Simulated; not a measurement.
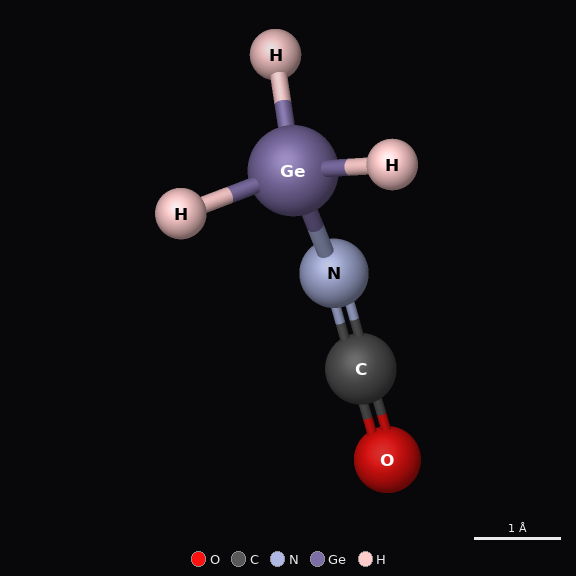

Ball-and-stick drawing of a structure. Double and triple bonds are drawn as two and three sticks.

The geometry was computed by an optimisation with PBE-D4/def2-SVP. No frequency run is at hand to confirm it as a minimum.

### Which formula does it have?

CH3GeNO, 7 atoms: 1 carbon, 3 hydrogen, 1 germanium, 1 nitrogen and 1 oxygen.

### Give a SMILES string for it.

O=C=[N][GeH3]

Timing: the calculation behind this (7 atoms in its input) took 12 s of wall time on 2 threads of AMD EPYC 7R13. The host was shared, and the program was a development build.
